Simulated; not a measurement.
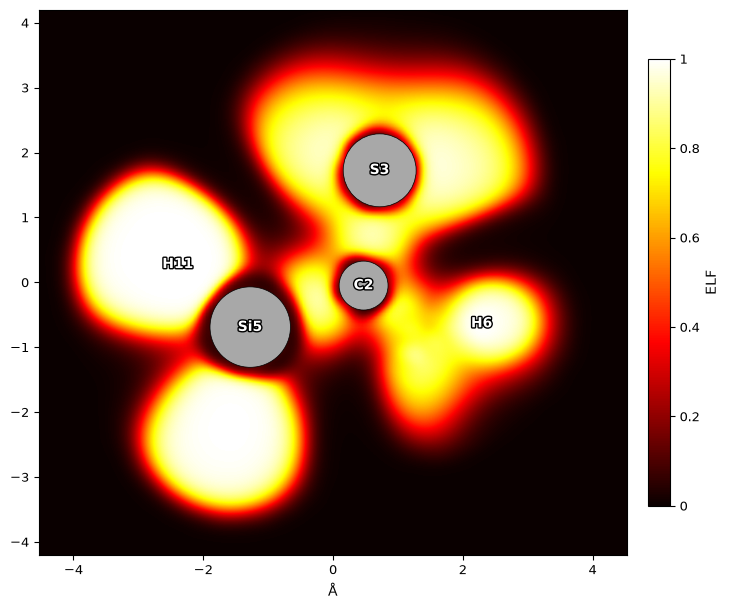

The picture shows: C2H6OSSi (SMILES OC1(S)C[SiH2]1). Electron localisation function on the plane of atoms S3, C2 and Si5. Grey discs cover the atomic cores.

Geometry: PBE0-D4/def2-TZVP.

The calculation used an electronic-structure code, RKS PBE0-D4/def2-TZVPP.

Input

```
crystal:
  periodic: [false, false, false]
  atoms:
    - {symbol: O, position_ang: [0.741654, 1.415106, 0.727885]}
    - {symbol: C, position_ang: [0.400848, 0.149785, 0.267065]}
    - {symbol: S, position_ang: [1.508982, -1.184268, 0.723416]}
    - {symbol: C, position_ang: [-1.072047, -0.283323, 0.440709]}
    - {symbol: Si, position_ang: [-0.554997, -0.011212, -1.320950]}
    - {symbol: H, position_ang: [0.766233, 1.383345, 1.693065]}
    - {symbol: H, position_ang: [2.556133, -0.805808, -0.028740]}
    - {symbol: H, position_ang: [-1.693500, 0.497410, 0.871293]}
    - {symbol: H, position_ang: [-1.270416, -1.270787, 0.844692]}
    - {symbol: H, position_ang: [-1.047188, 1.210008, -1.991785]}
    - {symbol: H, position_ang: [-0.270299, -1.157153, -2.206049]}
basis:
  gaussian: {orbitals: def2-TZVPP}
hamiltonian: {xc: pbe0, dispersion: d4}
output: {orbitals: {seedname: orbitals}}
```

Run with:

```sh
dft run in.yaml --threads 4 --pin off --events-out ev --progress --plain --max-ram 10444MiB
```

What do the fields say about this system?

Answer. Atoms in the plane: C, S, Si and H. C–S (1.79 Å): the ELF peaks at about 0.90 between the atoms: a covalent bond. C–Si (1.86 Å): the ELF peaks at about 0.90 between the atoms (a covalent bond). The ELF also peaks beside O1 and S3, away from the bonds: lone-pair regions.

Cost: the PBE0-D4/def2-TZVPP single point behind this (11 atoms in its input) took 3.9 s of wall time on 4 threads of Arm Neoverse V2. The host was shared with other jobs. The program was a development build.
